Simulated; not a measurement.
C₄H₆STe: several calculations on one system

## 1. Relaxation

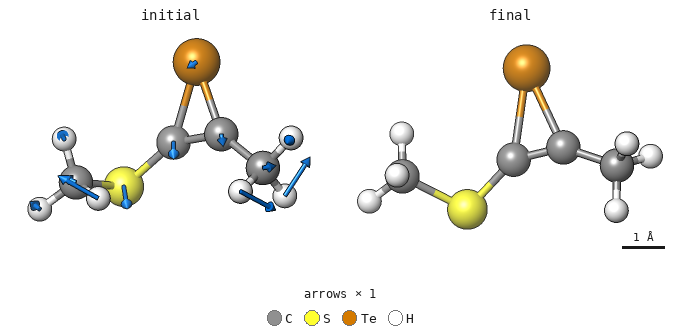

The structure of C$_{4}$H$_{6}$STe before (left) and after (right) a relaxation, at one scale. The blue arrows give the displacements, at their true length.

The picture is a ball-and-stick view, seen at a tilt.

The run was meant to prepare an end point of a later path (torsion) calculation, from a guessed geometry; whether the relaxed structure still is that end point isn't judged here.

Computed with an electronic-structure code, RKS PBE-D4/def2-SVP. Settings: no spin polarisation; force threshold 0.015 eV/Å; at most 40 steps.

Describe what moved and what it gained.

The energy falls by 39.2 kcal/mol in 21 accepted moves (23 points after the start). The largest force component goes from 6 to 0.014 eV/Å. The line search rejected the trial steps at points 16, 22 of the run, counted from 0. An H atom moves most after the best rigid fit: 1.22 Å. Largest moves by element: H 1.22 Å, S 1.04 Å, C 0.72 Å, Te 0.30 Å. Near-neighbour distances that change, for instance: C–Te 1.959 → 2.223 Å, C–Te 2.045 → 2.258 Å, C–C 1.460 → 1.304 Å, C–S 1.780 → 1.711 Å. Among the angles between lasting bonds that change: C–C–Te 148.5° → 136.3°, C–C–C 139.6° → 149.1°, C–Te–C 42.7° → 33.8°. Among other motions, torsion angles change about C–C by about 60°, C–S by about 55°.

## 2. Relaxation

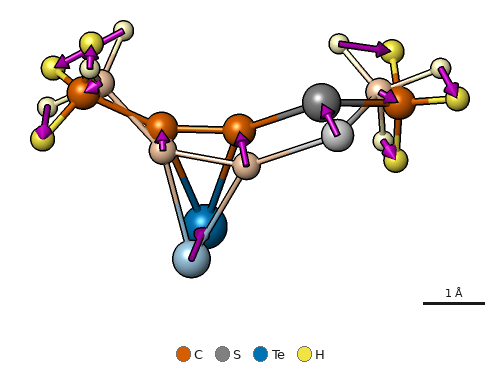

A relaxation of C4H6STe. The starting structure is drawn faded, the final one solid; purple arrows show the displacements, at their true length. The two geometries are superimposed by the best rigid fit.

A ball-and-stick model, seen at a tilt.

The run was meant to prepare an end point of a later path (torsion) calculation, from a guessed geometry; whether the relaxed structure still is that end point isn't judged here.

Computed with an electronic-structure code, RKS PBE-D4/def2-SVP.

The input:
```yaml
crystal:
  periodic: [false, false, false]
  atoms:
    - { symbol: C, position_ang: [-0.4645, -1.2536, 2.0056] }
    - { symbol: S, position_ang: [-1.1223, 0.486, 1.7528] }
    - { symbol: C, position_ang: [0.1181, 0.8824, 0.5389] }
    - { symbol: C, position_ang: [1.41915, 1.44251, 0.18465] }
    - { symbol: C, position_ang: [2.65837, 2.02595, 0.86116] }
    - { symbol: Te, position_ang: [0.52776, 0.87177, -1.46437] }
    - { symbol: H, position_ang: [-0.5274, -1.7645, 1.0388] }
    - { symbol: H, position_ang: [0.5692, -1.1735, 2.3658] }
    - { symbol: H, position_ang: [-1.1528, -1.7049, 2.7792] }
    - { symbol: H, position_ang: [3.34909, 2.24513, 0.05263] }
    - { symbol: H, position_ang: [2.36079, 2.931, 1.4166] }
    - { symbol: H, position_ang: [3.08122, 1.27676, 1.54023] }
basis:
  gaussian: { orbitals: def2-SVP }
hamiltonian:
  xc: pbe
  dispersion: d4
relax:
  f_tol: 0.015
  max_steps: 40
output:
  orbitals: {}
```

Launched with:
```bash
dft run input.yaml --threads 2 --pin off --max-ram 3072MiB --backend cpu --events-out ev --progress --plain --runs-dir out
```

What happened in the run?

Answer. The atom that moves furthest after the best rigid fit is H12 (1.34 Å). By element the largest moves are H 1.34 Å, Te 1.01 Å, C 0.68 Å, S 0.63 Å. Among the contacts that change: C4–Te6 1.959 → 2.223 Å, C3–Te6 2.045 → 2.259 Å, C3–C4 1.460 → 1.304 Å, S2–C3 1.780 → 1.711 Å. Among the angles between lasting bonds that change: C5–C4–Te6 148.5° → 136.3°, C3–C4–C5 139.6° → 149.1°, C3–Te6–C4 42.7° → 33.8°. Among other motions, torsion angles change about C4–C5 by about 60°, S2–C3 by about 50°. After 16 accepted moves (17 points after the start) the energy has fallen by 163.9 kJ/mol. Largest force component: 6.7 eV/Å at the start, 0.0086 eV/Å at the end. The line search rejected the trial step at point 11 of the run, counted from 0. The run took 55 s on 2 threads of AMD EPYC 7R13 Processor (Zen 3), on a shared host, peak memory 0.2 GiB.

## 3. Path

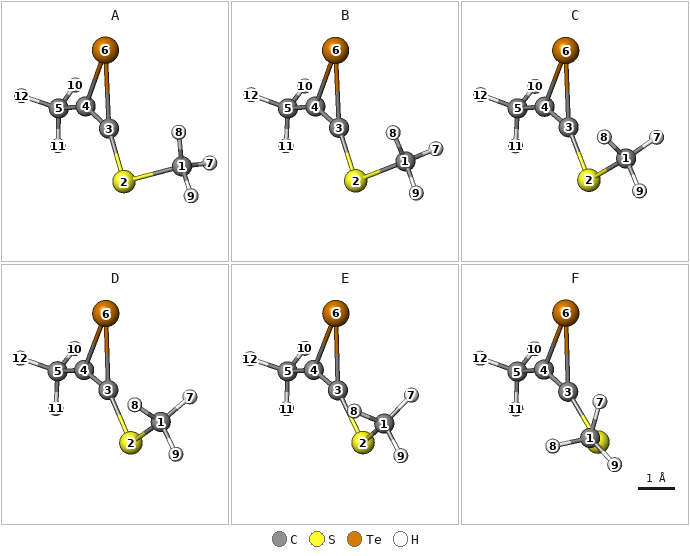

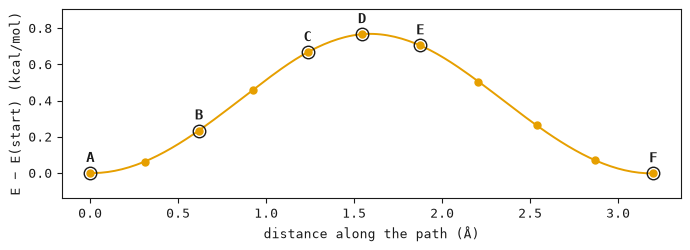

A search for the minimum-energy path of C4H6STe by the nudged elastic band. Images are numbered from 0 (start) to 10 (end). Frames A to F are images 0, 2, 4, 5, 6, 10. The picture is a ball-and-stick view, seen from a free direction.

The calculation used an electronic-structure code, RKS PBE-D4/def2-SVP. Settings: 9 movable images; climbing image; force threshold 0.05 eV/Å; iteration limit 48; starting path through a guess of the saddle point.

### Read off the barrier and say what moves.

The two ends have the same energy, and the highest point, image 5, lies 0.77 kcal/mol above the start. The motion is a rotation about the S2–C3 bond. No bond forms or breaks between the ends. Bond angles that change up to the highest image, for instance: C3–C4–C5 149.1° → 152.8°, C3–C4–Te6 74.6° → 71.0°. The band converged in 14 iterations, with a climbing image at the top. At the top, the vibrational analysis gives one imaginary mode (60i cm⁻¹), as a transition state must have.

The run took 5.7 min on 2 threads of AMD EPYC 7R13 Processor (Zen 3), on a shared host, peak memory 0.2 GiB.
